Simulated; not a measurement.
## Nudged elastic band, with input and output: BNH3Cl2 (part 1 of 2)

- system: BNH3Cl2, multiplicity 2
- method: UKS B3LYP/def2-SVP

The run did not end well. It belongs to a series of runs on one base structure; here: band between the two ends.

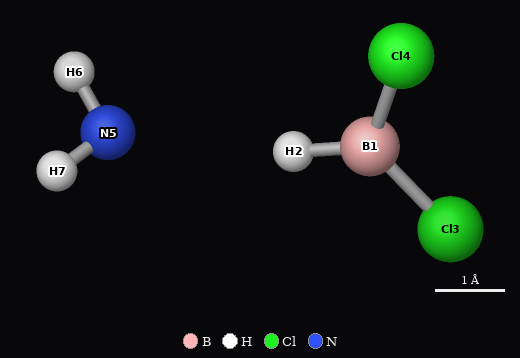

Fig. 1: The structure as given in the input (ball-and-stick view, seen at a tilt; atoms are numbered from 1 in the order of the input).

The input:
```yaml
crystal:
  periodic: [false, false, false]
  atoms:
    - { symbol: B, position_ang: [0.098807, -0.026871, -0.48362] }
    - { symbol: H, position_ang: [0.294779, -0.109831, 0.693069] }
    - { symbol: Cl, position_ang: [1.448845, 0.031699, -1.598111] }
    - { symbol: Cl, position_ang: [-1.544123, 0.038686, -1.09052] }
    - { symbol: "N", position_ang: [0.069589, -0.068411, 3.447366] }
    - { symbol: H, position_ang: [-0.617778, -0.608272, 4.004846] }
    - { symbol: H, position_ang: [0.249882, 0.743, 4.066969] }
magnetization:
  spin_polarized: true
  initial_magnetization: 1
basis:
  gaussian: { orbitals: def2-SVP }
hamiltonian:
  xc: b3lyp
neb:
  order_check: false
  images: 7
  f_tol: 0.03
  max_iterations: 60
  final_atoms:
    - { symbol: B, position_ang: [-0.06732724, 0.28172391, -0.16492114] }
    - { symbol: H, position_ang: [-0.10874333, 1.08804074, 2.37636773] }
    - { symbol: Cl, position_ang: [1.53414564, -0.28913833, -0.55665382] }
    - { symbol: Cl, position_ang: [-1.5233677, -0.62605092, -0.48084747] }
    - { symbol: "N", position_ang: [0.01736353, 0.18491957, 2.83326237] }
    - { symbol: H, position_ang: [-0.74379849, -0.42393075, 2.53618199] }
    - { symbol: H, position_ang: [0.89172859, -0.21556422, 2.49660934] }
  initial_path:
    images:
      - { positions_ang: [[0.098807, -0.026871, -0.48362], [0.294779, -0.109831, 0.693069], [1.448845, 0.031699, -1.598111], [-1.544123, 0.038686, -1.09052], [0.069589, -0.068411, 3.447366], [-0.617778, -0.608272, 4.004846], [0.249882, 0.743, 4.066969]] }
      - { positions_ang: [[0.07151116, -0.0199199, -0.36270453], [0.22138272, -0.0824001, 0.87980051], [1.48485788, 0.02344571, -1.43430139], [-1.56524079, 0.03014584, -1.04713579], [0.05522209, -0.05158084, 3.28551219], [-0.5835855, -0.64947223, 3.8369776], [0.31585343, 0.74978151, 3.88185041]] }
      - { positions_ang: [[0.04421532, -0.01296879, -0.24178906], [0.14798645, -0.05496919, 1.06653201], [1.52087077, 0.01519242, -1.27049178], [-1.58635857, 0.02160568, -1.00375158], [0.04085518, -0.03475068, 3.12365838], [-0.549393, -0.69067245, 3.6691092], [0.38182486, 0.75656302, 3.69673182]] }
      - { positions_ang: [[0.01691949, -0.00601769, -0.12087359], [0.07459017, -0.02753829, 1.25326352], [1.55688365, 0.00693912, -1.10668217], [-1.60747636, 0.01306553, -0.96036736], [0.02648827, -0.01792052, 2.96180457], [-0.51520051, -0.73187268, 3.5012408], [0.44779628, 0.76334453, 3.51161323]] }
      - { positions_ang: [[-0.01037635, 0.00093342, 4.188e-05], [0.0011939, -0.00010738, 1.43999502], [1.59289654, -0.00131417, -0.94287256], [-1.62859414, 0.00452537, -0.91698315], [0.01212136, -0.00109036, 2.79995077], [-0.48100801, -0.7730729, 3.3333724], [0.51376771, 0.77012603, 3.32649464]] }
      - { positions_ang: [[-0.02461407, 0.07113104, -0.04119887], [-0.02629041, 0.27192965, 1.6740882], [1.57820881, -0.07327021, -0.84631787], [-1.60228753, -0.1531187, -0.80794923], [0.0134319, 0.04541212, 2.80827867], [-0.54670563, -0.68578737, 3.13407479], [0.60825793, 0.52370347, 3.11902332]] }
      - { positions_ang: [[-0.03885179, 0.14132866, -0.08243963], [-0.05377472, 0.54396668, 1.90818138], [1.56352109, -0.14522625, -0.74976319], [-1.57598092, -0.31076278, -0.69891531], [0.01474245, 0.0919146, 2.81660657], [-0.61240325, -0.59850183, 2.93477719], [0.70274815, 0.27728091, 2.91155199]] }
      - { positions_ang: [[-0.05308952, 0.21152629, -0.12368039], [-0.08125902, 0.81600371, 2.14227456], [1.54883336, -0.21718229, -0.65320851], [-1.54967431, -0.46840685, -0.58988139], [0.01605299, 0.13841709, 2.82493447], [-0.67810087, -0.51121629, 2.73547959], [0.79723837, 0.03085834, 2.70408066]] }
      - { positions_ang: [[-0.06732724, 0.28172391, -0.16492114], [-0.10874333, 1.08804074, 2.37636773], [1.53414564, -0.28913833, -0.55665382], [-1.5233677, -0.62605092, -0.48084747], [0.01736353, 0.18491957, 2.83326237], [-0.74379849, -0.42393075, 2.53618199], [0.89172859, -0.21556422, 2.49660934]] }
```

Launch command:
```bash
dft run input.yaml --threads 2 --pin off --max-ram 3072MiB --backend cpu --events-out ev --progress --plain --runs-dir out
```

Log:
```
Engine: dft, aarch64-unknown-linux-gnu
Functional definition: B3LYP
  parameter a0 = 0.2
  parameter ax = 0.72
  parameter ac = 0.81
  exchange = (1 - a0 - ax)*slater_x + ax*b88_x + a0*exact_x
  correlation = (1 - ac)*vwn_rpa_c + ac*lyp_c
829 factors; integrals over basis functions are off by at most 4.8e-4 eV
mean field evaluation 1: about -27232.2418 eV, gradient 4.8e1 eV
mean field evaluation 2: about -27039.0449 eV, gradient 1.0e2 eV
mean field evaluation 4: about -27251.1602 eV, gradient 9.0e0 eV
mean field evaluation 8: about -27251.6086 eV, gradient 7.2e-1 eV
mean field evaluation 16: about -27251.6406 eV, gradient 6.7e-4 eV
mean field -27251.64055698 eV, -1001.4793186435 hartree, gradient 7.0e-5 eV, S^2 0.752887; 0 other end points of the search recorded, 0 dependent functions left out
the calculation of the forces begins
reference -27251.64081061 eV, -1001.4793279643 hartree; 25, 24 occupied and 54, 55 virtual orbitals, 829 factors
832 factors; integrals over basis functions are off by at most 1.0e-3 eV
mean field evaluation 32: about -27251.8936 eV, gradient 1.3e-2 eV
mean field -27251.89360550 eV, -1001.4886180052 hartree, gradient 6.8e-5 eV, S^2 0.752283; 0 other end points of the search recorded, 0 dependent functions left out
[... from here on the field's lines of each further geometry are left out, up to the last ...]
NEB iter   1: max|band force component| = 3.704e1 eV/Å  barrier→ = 4.7172 eV  barrier← = 4.9702 eV  Δτ_max = 0.2000 Å  (480 SCF iters)
NEB iter   2: max|band force component| = 3.303e0 eV/Å  barrier→ = 0.9568 eV  barrier← = 1.2099 eV  Δτ_max = 0.2000 Å  (270 SCF iters)
NEB iter   3: max|band force component| = 2.960e0 eV/Å  barrier→ = 0.7326 eV  barrier← = 0.9857 eV  Δτ_max = 0.2000 Å  (259 SCF iters)
NEB iter   4: max|band force component| = 3.237e0 eV/Å  barrier→ = 0.4245 eV  barrier← = 0.6775 eV  Δτ_max = 0.1021 Å  (254 SCF iters)
NEB iter   5: max|band force component| = 1.676e0 eV/Å  barrier→ = 0.3034 eV  barrier← = 0.5565 eV  Δτ_max = 0.1011 Å  (233 SCF iters)
NEB iter   6: max|band force component| = 9.701e-1 eV/Å  barrier→ = 0.1754 eV  barrier← = 0.4285 eV  Δτ_max = 0.0503 Å  (232 SCF iters)
NEB iter   7: max|band force component| = 7.777e-1 eV/Å  barrier→ = 0.1179 eV  barrier← = 0.3709 eV  Δτ_max = 0.0510 Å  (240 SCF iters)
NEB iter   8: max|band force component| = 5.180e-1 eV/Å  barrier→ = 0.1046 eV  barrier← = 0.3577 eV  Δτ_max = 0.0503 Å  (239 SCF iters)
NEB iter   9: max|band force component| = 3.703e-1 eV/Å  barrier→ = 0.1024 eV  barrier← = 0.3555 eV  CI = image 3  Δτ_max = 0.0504 Å  (237 SCF iters)
NEB iter  10: max|band force component| = 9.311e-1 eV/Å  barrier→ = 0.1215 eV  barrier← = 0.3745 eV  CI = image 3  Δτ_max = 0.0252 Å  (238 SCF iters)
NEB iter  11: max|band force component| = 3.680e-1 eV/Å  barrier→ = 0.1363 eV  barrier← = 0.3894 eV  CI = image 3  Δτ_max = 0.0503 Å  (246 SCF iters)
NEB iter  12: max|band force component| = 3.320e-1 eV/Å  barrier→ = 0.1390 eV  barrier← = 0.3920 eV  CI = image 3  Δτ_max = 0.1003 Å  (242 SCF iters)
NEB iter  13: max|band force component| = 9.451e-1 eV/Å  barrier→ = 0.1920 eV  barrier← = 0.4451 eV  CI = image 3  Δτ_max = 0.0502 Å  (236 SCF iters)
NEB iter  14: max|band force component| = 1.037e0 eV/Å  barrier→ = 0.2105 eV  barrier← = 0.4636 eV  CI = image 3  Δτ_max = 0.0502 Å  (224 SCF iters)
NEB iter  15: max|band force component| = 1.035e0 eV/Å  barrier→ = 0.2282 eV  barrier← = 0.4813 eV  CI = image 3  Δτ_max = 0.1002 Å  (239 SCF iters)
NEB iter  16: max|band force component| = 1.346e0 eV/Å  barrier→ = 0.2765 eV  barrier← = 0.5296 eV  CI = image 3  Δτ_max = 0.0500 Å  (242 SCF iters)
NEB iter  17: max|band force component| = 9.039e-1 eV/Å  barrier→ = 0.2884 eV  barrier← = 0.5414 eV  CI = image 3  Δτ_max = 0.1003 Å  (239 SCF iters)
NEB iter  18: max|band force component| = 6.410e-1 eV/Å  barrier→ = 0.2955 eV  barrier← = 0.5485 eV  CI = image 3  Δτ_max = 0.1004 Å  (235 SCF iters)
NEB iter  19: max|band force component| = 4.889e-1 eV/Å  barrier→ = 0.3170 eV  barrier← = 0.5701 eV  CI = image 3  Δτ_max = 0.0995 Å  (234 SCF iters)
NEB iter  20: max|band force component| = 4.334e-1 eV/Å  barrier→ = 0.3170 eV  barrier← = 0.5700 eV  CI = image 3  Δτ_max = 0.0991 Å  (231 SCF iters)
NEB iter  21: max|band force component| = 8.155e-1 eV/Å  barrier→ = 0.3261 eV  barrier← = 0.5792 eV  CI = image 3  Δτ_max = 0.0504 Å  (230 SCF iters)
NEB iter  22: max|band force component| = 4.957e-1 eV/Å  barrier→ = 0.3242 eV  barrier← = 0.5772 eV  CI = image 3  Δτ_max = 0.0502 Å  (235 SCF iters)
NEB iter  23: max|band force component| = 4.393e-1 eV/Å  barrier→ = 0.3223 eV  barrier← = 0.5753 eV  CI = image 3  Δτ_max = 0.0503 Å  (234 SCF iters)
NEB iter  24: max|band force component| = 5.646e-1 eV/Å  barrier→ = 0.3209 eV  barrier← = 0.5740 eV  CI = image 3  Δτ_max = 0.0251 Å  (228 SCF iters)
NEB iter  25: max|band force component| = 8.841e-1 eV/Å  barrier→ = 0.3196 eV  barrier← = 0.5726 eV  CI = image 3  Δτ_max = 0.0125 Å  (239 SCF iters)
NEB iter  26: max|band force component| = 5.812e-1 eV/Å  barrier→ = 0.3190 eV  barrier← = 0.5720 eV  CI = image 3  Δτ_max = 0.0126 Å  (218 SCF iters)
NEB iter  27: max|band force component| = 3.761e-1 eV/Å  barrier→ = 0.3185 eV  barrier← = 0.5715 eV  CI = image 3  Δτ_max = 0.0125 Å  (208 SCF iters)
NEB iter  28: max|band force component| = 8.902e-2 eV/Å  barrier→ = 0.3180 eV  barrier← = 0.5710 eV  CI = image 3  Δτ_max = 0.0251 Å  (212 SCF iters)
NEB iter  29: max|band force component| = 1.312e-1 eV/Å  barrier→ = 0.3170 eV  barrier← = 0.5700 eV  CI = image 3  Δτ_max = 0.0125 Å  (226 SCF iters)
NEB iter  30: max|band force component| = 2.334e-1 eV/Å  barrier→ = 0.3165 eV  barrier← = 0.5696 eV  CI = image 3  Δτ_max = 0.0063 Å  (215 SCF iters)
NEB iter  31: max|band force component| = 7.513e-2 eV/Å  barrier→ = 0.3163 eV  barrier← = 0.5693 eV  CI = image 3  Δτ_max = 0.0125 Å  (196 SCF iters)
NEB iter  32: max|band force component| = 1.108e-1 eV/Å  barrier→ = 0.3159 eV  barrier← = 0.5689 eV  CI = image 3  Δτ_max = 0.0063 Å  (216 SCF iters)
NEB iter  33: max|band force component| = 1.843e-1 eV/Å  barrier→ = 0.3156 eV  barrier← = 0.5687 eV  CI = image 3  Δτ_max = 0.0031 Å  (194 SCF iters)
NEB iter  34: max|band force component| = 1.092e-1 eV/Å  barrier→ = 0.3155 eV  barrier← = 0.5686 eV  CI = image 3  Δτ_max = 0.0063 Å  (187 SCF iters)
NEB iter  35: max|band force component| = 1.039e-1 eV/Å  barrier→ = 0.3153 eV  barrier← = 0.5684 eV  CI = image 3  Δτ_max = 0.0125 Å  (193 SCF iters)
NEB iter  36: max|band force component| = 1.034e-1 eV/Å  barrier→ = 0.3149 eV  barrier← = 0.5680 eV  CI = image 3  Δτ_max = 0.0250 Å  (198 SCF iters)
NEB iter  37: max|band force component| = 9.834e-2 eV/Å  barrier→ = 0.3141 eV  barrier← = 0.5672 eV  CI = image 3  Δτ_max = 0.0502 Å  (227 SCF iters)
NEB iter  38: max|band force component| = 5.217e-1 eV/Å  barrier→ = 0.3126 eV  barrier← = 0.5657 eV  CI = image 3  Δτ_max = 0.0251 Å  (230 SCF iters)
NEB iter  39: max|band force component| = 2.507e-1 eV/Å  barrier→ = 0.3120 eV  barrier← = 0.5650 eV  CI = image 3  Δτ_max = 0.0251 Å  (231 SCF iters)
NEB iter  40: max|band force component| = 1.085e-1 eV/Å  barrier→ = 0.3114 eV  barrier← = 0.5645 eV  CI = image 3  Δτ_max = 0.0502 Å  (237 SCF iters)
NEB iter  41: max|band force component| = 1.007e-1 eV/Å  barrier→ = 0.3110 eV  barrier← = 0.5641 eV  CI = image 3  Δτ_max = 0.0502 Å  (234 SCF iters)
NEB iter  42: max|band force component| = 3.140e-1 eV/Å  barrier→ = 0.3107 eV  barrier← = 0.5638 eV  CI = image 3  Δτ_max = 0.0250 Å  (237 SCF iters)
NEB iter  43: max|band force component| = 2.105e-1 eV/Å  barrier→ = 0.3105 eV  barrier← = 0.5636 eV  CI = image 3  Δτ_max = 0.0251 Å  (233 SCF iters)
NEB iter  44: max|band force component| = 7.380e-2 eV/Å  barrier→ = 0.3104 eV  barrier← = 0.5634 eV  CI = image 3  Δτ_max = 0.0251 Å  (232 SCF iters)
NEB iter  45: max|band force component| = 5.049e-2 eV/Å  barrier→ = 0.3102 eV  barrier← = 0.5632 eV  CI = image 3  Δτ_max = 0.0503 Å  (235 SCF iters)
NEB iter  46: max|band force component| = 7.569e-2 eV/Å  barrier→ = 0.3101 eV  barrier← = 0.5632 eV  CI = image 3  Δτ_max = 0.0251 Å  (234 SCF iters)
NEB iter  47: max|band force component| = 9.657e-2 eV/Å  barrier→ = 0.3101 eV  barrier← = 0.5632 eV  CI = image 3  Δτ_max = 0.0125 Å  (236 SCF iters)
NEB iter  48: max|band force component| = 5.313e-2 eV/Å  barrier→ = 0.3101 eV  barrier← = 0.5632 eV  CI = image 3  Δτ_max = 0.0125 Å  (210 SCF iters)
NEB iter  49: max|band force component| = 5.170e-2 eV/Å  barrier→ = 0.3101 eV  barrier← = 0.5632 eV  CI = image 3  Δτ_max = 0.0125 Å  (200 SCF iters)
NEB iter  50: max|band force component| = 1.166e-1 eV/Å  barrier→ = 0.3101 eV  barrier← = 0.5632 eV  CI = image 3  Δτ_max = 0.0063 Å  (197 SCF iters)
NEB iter  51: max|band force component| = 4.926e-2 eV/Å  barrier→ = 0.3101 eV  barrier← = 0.5632 eV  CI = image 3  Δτ_max = 0.0125 Å  (193 SCF iters)
NEB iter  52: max|band force component| = 4.805e-2 eV/Å  barrier→ = 0.3101 eV  barrier← = 0.5632 eV  CI = image 3  Δτ_max = 0.0250 Å  (197 SCF iters)
NEB iter  53: max|band force component| = 4.832e-2 eV/Å  barrier→ = 0.3101 eV  barrier← = 0.5632 eV  CI = image 3  Δτ_max = 0.0250 Å  (214 SCF iters)
NEB iter  54: max|band force component| = 9.110e-2 eV/Å  barrier→ = 0.3101 eV  barrier← = 0.5632 eV  CI = image 3  Δτ_max = 0.0125 Å  (220 SCF iters)
NEB iter  55: max|band force component| = 6.964e-2 eV/Å  barrier→ = 0.3101 eV  barrier← = 0.5632 eV  CI = image 3  Δτ_max = 0.0125 Å  (197 SCF iters)
NEB iter  56: max|band force component| = 5.558e-2 eV/Å  barrier→ = 0.3101 eV  barrier← = 0.5632 eV  CI = image 3  Δτ_max = 0.0125 Å  (195 SCF iters)
NEB iter  57: max|band force component| = 4.906e-2 eV/Å  barrier→ = 0.3101 eV  barrier← = 0.5632 eV  CI = image 3  Δτ_max = 0.0125 Å  (192 SCF iters)
NEB iter  58: max|band force component| = 4.165e-2 eV/Å  barrier→ = 0.3101 eV  barrier← = 0.5632 eV  CI = image 3  Δτ_max = 0.0125 Å  (189 SCF iters)
NEB iter  59: max|band force component| = 4.062e-2 eV/Å  barrier→ = 0.3101 eV  barrier← = 0.5632 eV  CI = image 3  Δτ_max = 0.0125 Å  (192 SCF iters)
the calculation of the forces begins
reference -27251.77522052 eV, -1001.4842674373 hartree; 25, 24 occupied and 54, 55 virtual orbitals, 830 factors
these checks for a lower state are left out or cut short: starts, cluster_reference, orbital_swaps, neighbouring_geometries, increment
830 factors; integrals over basis functions are off by at most 7.8e-4 eV
mean field evaluation 2944: about -27251.8325 eV, gradient 1.5e-5 eV
mean field -27251.83253240 eV, -1001.4863736102 hartree, gradient 1.6e-5 eV, S^2 0.752461; 0 other end points of the search recorded, 0 dependent functions left out
the calculation of the forces begins
reference -27251.83277033 eV, -1001.4863823538 hartree; 25, 24 occupied and 54, 55 virtual orbitals, 830 factors
NEB iter  60: max|band force component| = 3.988e-2 eV/Å  barrier→ = 0.3101 eV  barrier← = 0.5632 eV  CI = image 3  Δτ_max = 0.0250 Å  (191 SCF iters)
```

Run time: the B3LYP/def2-SVP path search behind this (7 atoms in its input) lasted 15 min of wall time on 2 threads of Arm Neoverse V1, with a peak memory of 0.26 GiB. The host was shared, so the time is rough. The program was a development build.
